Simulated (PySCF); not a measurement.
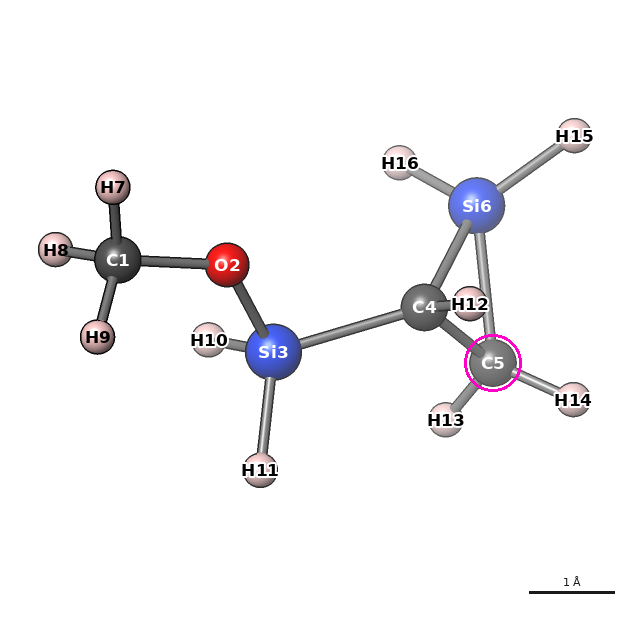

Orthographic view. Distant atoms are faded towards the background colour. The computed structure is the end point of a GFN2-xTB optimisation. No frequency run is at hand to confirm it as a minimum.

Question: Name the neighbours of the circled atom.

Answer: The circled atom is C5; it is bonded to C4, Si6, H13, H14.

Question: Of Si3 and H10, which is nearer the viewer?

Answer: Si3; the bond to H10 points away from the viewer, so it looks shorter than its 1.47 Å.

Question: What is the shortest path along bonds from the circled atom to H9?

Answer: C5–C4–Si3–O2–C1–H9, 5 bonds; through space the two are 5.85 Å apart.

Question: Which atom is farthest from the viewer?

Answer: H16, 2.4 Å behind the mean position.

The TDDFT wB97X-D/def2-SVPD run behind this (16 atoms in its input) took 71 s of wall time on one thread of Arm Neoverse N1, with a peak memory of 0.88 GiB. The host was shared with other jobs.
